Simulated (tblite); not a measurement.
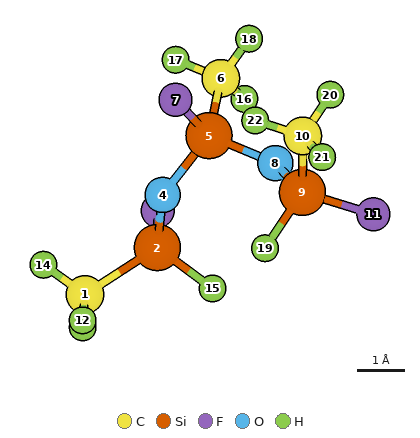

Figure 1. The starting structure (ball-and-stick view, seen at a tilt; atoms are numbered from 1 in the order of the input).

Geometry relaxation, with input and output: C₃H₁₁F₃O₂Si₃ (part 1 of 2)

- system: C₃H₁₁F₃O₂Si₃
- method: GFN2-xTB geometry optimisation, gas phase (tblite 0.8.0)

The run did not end well.

## Output
```
step      E/eV     max force
  0   -1087.11806    1.599
  1   -1087.21557    0.438
  2   -1087.23900    0.417
  3   -1087.26969    0.481
  4   -1087.29544    0.493
  5   -1087.32292    0.358
  6   -1087.33883    0.261
  7   -1087.34930    0.195
  8   -1087.35653    0.198
  9   -1087.36157    0.119
 10   -1087.36559    0.146
 11   -1087.36972    0.122
 12   -1087.37390    0.145
 13   -1087.37738    0.114
 14   -1087.37995    0.117
 15   -1087.38246    0.123
 16   -1087.38604    0.167
 17   -1087.39041    0.188
 18   -1087.39405    0.129
 19   -1087.39669    0.131
 20   -1087.39942    0.123
 21   -1087.40271    0.147
 22   -1087.40576    0.135
 23   -1087.40741    0.063
 24   -1087.40801    0.053
 25   -1087.40840    0.050
 26   -1087.40903    0.063
 27   -1087.40984    0.078
 28   -1087.41060    0.067
 29   -1087.41110    0.048
 30   -1087.41144    0.045
 31   -1087.41178    0.044
 32   -1087.41220    0.050
 33   -1087.41268    0.049
 34   -1087.41320    0.049
 35   -1087.41369    0.047
 36   -1087.41411    0.040
 37   -1087.41450    0.049
 38   -1087.41501    0.057
 39   -1087.41573    0.068
 40   -1087.41654    0.065
 41   -1087.41716    0.051
 42   -1087.41756    0.060
 43   -1087.41790    0.064
 44   -1087.41835    0.063
 45   -1087.41891    0.064
 46   -1087.41943    0.056
 47   -1087.41987    0.050
 48   -1087.42032    0.055
 49   -1087.42091    0.045
 50   -1087.42155    0.052
 51   -1087.42205    0.042
 52   -1087.42238    0.040
 53   -1087.42265    0.043
 54   -1087.42295    0.043
 55   -1087.42329    0.037
 56   -1087.42329    0.037
 57   -1087.42344    0.028
 58   -1087.42361    0.019
 59   -1087.42365    0.019
 60   -1087.42382    0.020
 61   -1087.42390    0.016
 62   -1087.42397    0.015
 63   -1087.42401    0.015
 64   -1087.42406    0.015
 65   -1087.42412    0.016
 66   -1087.42418    0.016
 67   -1087.42422    0.014
 68   -1087.42426    0.017
 69   -1087.42431    0.018
 70   -1087.42437    0.019
 71   -1087.42442    0.017
 72   -1087.42446    0.013
 73   -1087.42449    0.014
 74   -1087.42452    0.015
 75   -1087.42456    0.017
 76   -1087.42461    0.016
 77   -1087.42465    0.015
 78   -1087.42468    0.014
 79   -1087.42471    0.011
 80   -1087.42472    0.011
 81   -1087.42475    0.015
 82   -1087.42478    0.016
 83   -1087.42482    0.015
 84   -1087.42485    0.015
 85   -1087.42488    0.015
 86   -1087.42492    0.024
 87   -1087.42498    0.031
 88   -1087.42509    0.034
 89   -1087.42522    0.028
 90   -1087.42535    0.031
 91   -1087.42547    0.026
 92   -1087.42562    0.041
 93   -1087.42582    0.048
 94   -1087.42602    0.041
 95   -1087.42615    0.027
 96   -1087.42628    0.024
 97   -1087.42645    0.043
 98   -1087.42670    0.056
 99   -1087.42696    0.050
100   -1087.42717    0.028
101   -1087.42733    0.031
102   -1087.42752    0.037
103   -1087.42775    0.049
104   -1087.42804    0.068
105   -1087.42825    0.036
106   -1087.42844    0.028
107   -1087.42861    0.030
108   -1087.42884    0.047
109   -1087.42907    0.048
110   -1087.42921    0.026
111   -1087.42929    0.027
112   -1087.42937    0.034
113   -1087.42948    0.025
114   -1087.42971    0.019
115   -1087.42977    0.019
116   -1087.42988    0.019
117   -1087.42997    0.021
118   -1087.43013    0.023
119   -1087.43027    0.023
120   -1087.43040    0.027
121   -1087.43050    0.037
122   -1087.43059    0.030
123   -1087.43072    0.021
124   -1087.43100    0.020
125   -1087.43116    0.022
126   -1087.43130    0.024
127   -1087.43139    0.021
128   -1087.43151    0.021
129   -1087.43166    0.024
130   -1087.43178    0.021
131   -1087.43190    0.019
132   -1087.43199    0.019
133   -1087.43208    0.019
134   -1087.43216    0.020
135   -1087.43224    0.021
136   -1087.43233    0.022
137   -1087.43245    0.026
138   -1087.43264    0.028
139   -1087.43289    0.029
140   -1087.43314    0.034
141   -1087.43328    0.039
142   -1087.43353    0.056
143   -1087.43375    0.041
144   -1087.43430    0.031
145   -1087.43446    0.031
146   -1087.43472    0.033
147   -1087.43489    0.035
148   -1087.43508    0.034
149   -1087.43527    0.041
150   -1087.43548    0.033
151   -1087.43570    0.026
152   -1087.43583    0.024
153   -1087.43594    0.024
154   -1087.43610    0.025
155   -1087.43621    0.025
156   -1087.43630    0.021
157   -1087.43638    0.020
158   -1087.43647    0.021
159   -1087.43655    0.020
160   -1087.43662    0.018
161   -1087.43668    0.017
162   -1087.43674    0.015
163   -1087.43681    0.015
164   -1087.43686    0.014
165   -1087.43690    0.014
166   -1087.43695    0.015
167   -1087.43702    0.016
168   -1087.43710    0.018
169   -1087.43717    0.018
170   -1087.43722    0.013
171   -1087.43727    0.014
172   -1087.43734    0.022
173   -1087.43744    0.026
174   -1087.43755    0.025
175   -1087.43765    0.020
176   -1087.43774    0.027
177   -1087.43785    0.030
178   -1087.43798    0.028
179   -1087.43811    0.024
180   -1087.43820    0.028
181   -1087.43826    0.017
182   -1087.43831    0.016
183   -1087.43839    0.018
184   -1087.43846    0.019
185   -1087.43855    0.018
186   -1087.43862    0.019
187   -1087.43869    0.020
188   -1087.43878    0.019
189   -1087.43887    0.020
190   -1087.43898    0.026
191   -1087.43911    0.026
192   -1087.43925    0.022
193   -1087.43940    0.024
194   -1087.43956    0.022
195   -1087.43971    0.028
196   -1087.43981    0.036
197   -1087.44001    0.031
198   -1087.44026    0.030
199   -1087.44043    0.034
200   -1087.44057    0.035
201   -1087.44070    0.029
202   -1087.44083    0.029
203   -1087.44098    0.019
204   -1087.44104    0.020
205   -1087.44107    0.014
206   -1087.44110    0.012
207   -1087.44114    0.013
208   -1087.44118    0.013
209   -1087.44122    0.015
210   -1087.44127    0.017
211   -1087.44133    0.016
212   -1087.44140    0.021
213   -1087.44149    0.022
214   -1087.44159    0.022
215   -1087.44171    0.026
216   -1087.44183    0.026
217   -1087.44196    0.028
218   -1087.44210    0.026
219   -1087.44227    0.035
220   -1087.44250    0.044
221   -1087.44280    0.042
222   -1087.44313    0.035
223   -1087.44350    0.036
224   -1087.44391    0.044
225   -1087.44439    0.056
226   -1087.44484    0.093
227   -1087.44490    0.078
228   -1087.44573    0.051
229   -1087.44630    0.066
230   -1087.44715    0.061
231   -1087.44815    0.077
232   -1087.44957    0.086
233   -1087.44947    0.194
234   -1087.45138    0.117
235   -1087.45136    0.194
236   -1087.45305    0.067
237   -1087.45413    0.056
238   -1087.45516    0.078
239   -1087.45582    0.079
240   -1087.45643    0.058
241   -1087.45706    0.044
242   -1087.45755    0.049
243   -1087.45796    0.048
244   -1087.45836    0.041
245   -1087.45871    0.072
246   -1087.45908    0.045
247   -1087.45942    0.038
248   -1087.45975    0.042
249   -1087.46006    0.039
250   -1087.46036    0.040
251   -1087.46060    0.032
252   -1087.46081    0.030
253   -1087.46097    0.031
254   -1087.46108    0.023
255   -1087.46116    0.023
256   -1087.46120    0.019
257   -1087.46125    0.017
258   -1087.46130    0.016
259   -1087.46137    0.014
260   -1087.46141    0.015
261   -1087.46144    0.013
262   -1087.46147    0.012
263   -1087.46150    0.013
264   -1087.46153    0.016
265   -1087.46156    0.013
266   -1087.46159    0.012
267   -1087.46163    0.015
268   -1087.46168    0.016
269   -1087.46173    0.016
270   -1087.46178    0.013
271   -1087.46182    0.014
272   -1087.46186    0.021
273   -1087.46192    0.025
274   -1087.46199    0.023
275   -1087.46205    0.020
276   -1087.46212    0.017
277   -1087.46219    0.017
278   -1087.46226    0.017
279   -1087.46232    0.016
280   -1087.46237    0.015
281   -1087.46242    0.017
282   -1087.46249    0.022
283   -1087.46258    0.031
284   -1087.46273    0.035
285   -1087.46304    0.032
286   -1087.46325    0.044
287   -1087.46346    0.042
288   -1087.46368    0.036
289   -1087.46373    0.054
290   -1087.46406    0.029
291   -1087.46422    0.033
292   -1087.46444    0.030
293   -1087.46452    0.021
294   -1087.46468    0.021
295   -1087.46476    0.022
296   -1087.46488    0.030
297   -1087.46496    0.030
298   -1087.46504    0.026
299   -1087.46511    0.019
300   -1087.46520    0.017
301   -1087.46527    0.021
302   -1087.46534    0.020
303   -1087.46539    0.020
304   -1087.46543    0.019
305   -1087.46547    0.018
306   -1087.46553    0.021
307   -1087.46559    0.021
308   -1087.46564    0.021
309   -1087.46569    0.014
310   -1087.46574    0.016
311   -1087.46579    0.018
312   -1087.46583    0.013
313   -1087.46586    0.011
314   -1087.46589    0.010
315   -1087.46592    0.013
316   -1087.46595    0.012
317   -1087.46598    0.016
318   -1087.46601    0.013
319   -1087.46605    0.017
320   -1087.46610    0.016
321   -1087.46614    0.015
322   -1087.46617    0.013
323   -1087.46620    0.016
324   -1087.46624    0.016
325   -1087.46627    0.012
326   -1087.46629    0.011
327   -1087.46632    0.012
328   -1087.46635    0.016
329   -1087.46639    0.016
330   -1087.46643    0.013
331   -1087.46646    0.014
332   -1087.46650    0.013
333   -1087.46655    0.016
334   -1087.46662    0.019
335   -1087.46668    0.018
336   -1087.46674    0.027
337   -1087.46680    0.028
338   -1087.46687    0.021
339   -1087.46695    0.018
340   -1087.46702    0.030
341   -1087.46709    0.039
342   -1087.46717    0.048
343   -1087.46728    0.038
344   -1087.46736    0.023
345   -1087.46741    0.022
346   -1087.46745    0.018
347   -1087.46751    0.023
348   -1087.46756    0.019
349   -1087.46760    0.018
350   -1087.46764    0.013
351   -1087.46768    0.015
352   -1087.46772    0.017
353   -1087.46777    0.019
354   -1087.46781    0.015
355   -1087.46785    0.014
356   -1087.46791    0.018
357   -1087.46795    0.021
358   -1087.46801    0.016
359   -1087.46806    0.012
360   -1087.46809    0.016
361   -1087.46811    0.017
362   -1087.46814    0.018
363   -1087.46817    0.015
364   -1087.46826    0.017
365   -1087.46829    0.017
366   -1087.46833    0.015
367   -1087.46835    0.018
368   -1087.46838    0.010
369   -1087.46840    0.010
370   -1087.46844    0.012
371   -1087.46848    0.011
372   -1087.46853    0.016
373   -1087.46858    0.018
374   -1087.46864    0.017
375   -1087.46867    0.016
376   -1087.46871    0.012
377   -1087.46875    0.018
378   -1087.46877    0.025
379   -1087.46882    0.015
380   -1087.46884    0.012
381   -1087.46887    0.010
382   -1087.46890    0.014
383   -1087.46894    0.015
384   -1087.46897    0.012
385   -1087.46899    0.012
386   -1087.46902    0.010
387   -1087.46905    0.015
388   -1087.46911    0.022
389   -1087.46914    0.019
390   -1087.46918    0.013
391   -1087.46920    0.011
392   -1087.46923    0.011
393   -1087.46926    0.014
394   -1087.46928    0.012
395   -1087.46928    0.021
396   -1087.46932    0.009
397   -1087.46933    0.009
398   -1087.46938    0.013
399   -1087.46940    0.019
400   -1087.46944    0.019
401   -1087.46947    0.012
402   -1087.46950    0.012
403   -1087.46953    0.011
404   -1087.46955    0.010
405   -1087.46957    0.017
406   -1087.46959    0.015
407   -1087.46962    0.017
408   -1087.46965    0.017
409   -1087.46970    0.013
410   -1087.46975    0.018
411   -1087.46981    0.016
412   -1087.46985    0.016
413   -1087.46987    0.027
414   -1087.46994    0.014
415   -1087.46999    0.013
416   -1087.47005    0.017
417   -1087.47008    0.023
418   -1087.47013    0.018
419   -1087.47019    0.018
420   -1087.47009    0.046
421   -1087.47031    0.020
422   -1087.47036    0.016
423   -1087.47048    0.039
424   -1087.47058    0.014
425   -1087.47064    0.013
426   -1087.47078    0.021
427   -1087.47085    0.029
428   -1087.47096    0.029
429   -1087.47107    0.027
430   -1087.47121    0.024
431   -1087.47131    0.026
432   -1087.47120    0.052
433   -1087.47145    0.021
434   -1087.47152    0.018
435   -1087.47161    0.015
436   -1087.47173    0.025
437   -1087.47179    0.020
438   -1087.47189    0.015
439   -1087.47196    0.020
440   -1087.47201    0.017
441   -1087.47206    0.012
442   -1087.47213    0.014
443   -1087.47219    0.013
444   -1087.47223    0.017
445   -1087.47230    0.016
446   -1087.47235    0.020
447   -1087.47240    0.015
448   -1087.47243    0.012
449   -1087.47246    0.009
450   -1087.47247    0.010
451   -1087.47250    0.012
452   -1087.47252    0.011
453   -1087.47254    0.010
454   -1087.47256    0.010
455   -1087.47259    0.012
456   -1087.47263    0.014
457   -1087.47267    0.015
458   -1087.47272    0.014
459   -1087.47276    0.013
460   -1087.47280    0.012
461   -1087.47285    0.010
462   -1087.47288    0.018
463   -1087.47291    0.013
464   -1087.47294    0.013
465   -1087.47299    0.017
466   -1087.47302    0.013
467   -1087.47307    0.015
468   -1087.47312    0.014
469   -1087.47318    0.021
470   -1087.47324    0.020
471   -1087.47331    0.019
472   -1087.47339    0.017
473   -1087.47346    0.017
474   -1087.47352    0.020
475   -1087.47361    0.016
476   -1087.47370    0.021
477   -1087.47383    0.021
478   -1087.47390    0.030
479   -1087.47399    0.021
480   -1087.47404    0.016
481   -1087.47409    0.018
482   -1087.47415    0.018
483   -1087.47419    0.016
484   -1087.47424    0.015
485   -1087.47428    0.020
486   -1087.47434    0.018
487   -1087.47440    0.016
488   -1087.47447    0.020
489   -1087.47452    0.017
490   -1087.47461    0.017
491   -1087.47470    0.016
492   -1087.47476    0.019
493   -1087.47478    0.022
494   -1087.47485    0.022
495   -1087.47490    0.018
496   -1087.47498    0.013
497   -1087.47505    0.015
498   -1087.47512    0.016
499   -1087.47518    0.018
500   -1087.47524    0.017
501   -1087.47528    0.026
502   -1087.47533    0.022
503   -1087.47538    0.014
504   -1087.47545    0.011
505   -1087.47550    0.013
506   -1087.47557    0.018
507   -1087.47563    0.017
508   -1087.47569    0.023
509   -1087.47575    0.017
510   -1087.47585    0.020
511   -1087.47591    0.019
512   -1087.47598    0.018
513   -1087.47603    0.020
514   -1087.47610    0.014
515   -1087.47618    0.023
516   -1087.47626    0.021
517   -1087.47634    0.024
518   -1087.47643    0.023
519   -1087.47652    0.021
520   -1087.47664    0.024
521   -1087.47680    0.027
522   -1087.47699    0.028
523   -1087.47714    0.036
524   -1087.47728    0.036
525   -1087.47742    0.026
526   -1087.47756    0.026
527   -1087.47774    0.026
528   -1087.47800    0.033
529   -1087.47831    0.043
530   -1087.47845    0.055
531   -1087.47889    0.038
532   -1087.47914    0.030
533   -1087.47940    0.025
534   -1087.47958    0.031
535   -1087.47980    0.029
536   -1087.47997    0.032
537   -1087.48017    0.027
538   -1087.48052    0.052
539   -1087.48092    0.054
540   -1087.48124    0.055
541   -1087.48146    0.048
542   -1087.48172    0.036
543   -1087.48192    0.032
544   -1087.48213    0.028
545   -1087.48235    0.028
546   -1087.48255    0.028
547   -1087.48273    0.031
548   -1087.48294    0.029
549   -1087.48317    0.035
550   -1087.48333    0.031
551   -1087.48344    0.030
552   -1087.48354    0.023
553   -1087.48368    0.024
554   -1087.48378    0.024
555   -1087.48388    0.027
556   -1087.48399    0.022
```

## Trajectory as extended XYZ (Å, eV, eV/Å), 12 frames, from step=0 to step=556
```
22
Properties=species:S:1:pos:R:3:forces:R:3 step=0 energy=-1087.11806
C     3.7987    1.2343   -0.5521    0.0000   1.1530   0.0850
Si    2.5476   -0.0867   -0.2358   -1.0710  -0.7190   0.0000
F     3.1597   -1.0758    0.8962   -0.2610   0.1380  -0.1930
O     1.1063    0.4859    0.3253   -0.2320  -0.6700   0.2180
Si   -0.3102   -0.1321    0.9333    0.3120   0.3140  -1.5370
C    -0.0813   -1.3081    2.3333    0.2300  -0.6170   0.9080
F    -1.1514    1.1180    1.4863    0.1110   0.2360  -0.1570
O    -1.1924   -0.7776   -0.2997   -0.0170   0.5660   0.0850
Si   -2.1915   -0.2535   -1.5077    1.1650   0.3060  -0.1100
C    -3.7621    0.5262   -0.9022   -0.6040   0.5030   0.3100
F    -2.5947   -1.5226   -2.4070    0.2500  -0.0940   0.1810
H     3.4284    1.9299   -1.3144    0.2480  -0.1400   0.2170
H     4.7329    0.8184   -0.8911    0.1560  -0.0970  -0.0970
H     4.0012    1.8149    0.3516    0.0360  -0.0060  -0.1730
H     2.3113   -0.8713   -1.4558   -0.0420  -0.0280   0.3500
H     0.4671   -2.2006    2.0327   -0.0470   0.1020   0.0650
H     0.4878   -0.8371    3.1530   -0.2920  -0.2160  -0.4070
H    -1.0419   -1.6363    2.7396    0.2230   0.0790  -0.0510
H    -1.4475    0.7009   -2.3633   -0.1050  -0.4790   0.1670
H    -4.3248   -0.1643   -0.2763   -0.0980   0.1060  -0.0140
H    -4.4003    0.8331   -1.7386    0.1420  -0.1450   0.2690
H    -3.5535    1.4238   -0.3082   -0.1040  -0.2900  -0.1200
22
Properties=species:S:1:pos:R:3:forces:R:3 step=50 energy=-1087.42155
C     3.7136    1.3009   -0.5329    0.0120   0.0250  -0.0010
Si    2.5833   -0.1977   -0.3434    0.0460   0.0210  -0.0100
F     3.2270   -1.2443    0.7030    0.0090   0.0040  -0.0060
O     1.2129    0.3111    0.3438    0.0250   0.0110   0.0120
Si   -0.2228   -0.0624    0.9747   -0.0090   0.0010  -0.0110
C    -0.1534   -1.3410    2.3469    0.0060  -0.0250   0.0230
F    -0.7582    1.3701    1.4755   -0.0040   0.0140   0.0250
O    -1.2076   -0.5165   -0.2130   -0.0350  -0.0100  -0.0020
Si   -2.1458   -0.1787   -1.4877   -0.0320   0.0080   0.0050
C    -3.7963    0.5438   -0.9179    0.0120  -0.0010  -0.0100
F    -2.3931   -1.6384   -2.1214    0.0060   0.0100  -0.0090
H     3.3161    1.9982   -1.2650    0.0320   0.0060   0.0200
H     4.7078    1.0086   -0.8597   -0.0420  -0.0150  -0.0020
H     3.8215    1.8380    0.4075   -0.0170  -0.0180  -0.0180
H     2.3032   -0.9861   -1.5283   -0.0030  -0.0160  -0.0130
H     0.3676   -2.2340    2.0164   -0.0030  -0.0180  -0.0160
H     0.3864   -0.9537    3.2057   -0.0080   0.0280  -0.0050
H    -1.1421   -1.6377    2.6812   -0.0160   0.0140  -0.0090
H    -1.4083    0.5667   -2.4947   -0.0020  -0.0300   0.0370
H    -4.3526   -0.1782   -0.3217    0.0250   0.0220  -0.0180
H    -4.4208    0.8203   -1.7631    0.0080  -0.0030   0.0310
H    -3.6491    1.4305   -0.3066   -0.0080  -0.0260  -0.0230
```

Cost: the GFN2-xTB geometry optimisation behind this (22 atoms in its input) lasted 6.7 s of wall time on one thread of Arm Neoverse V1. The host was shared with other jobs.
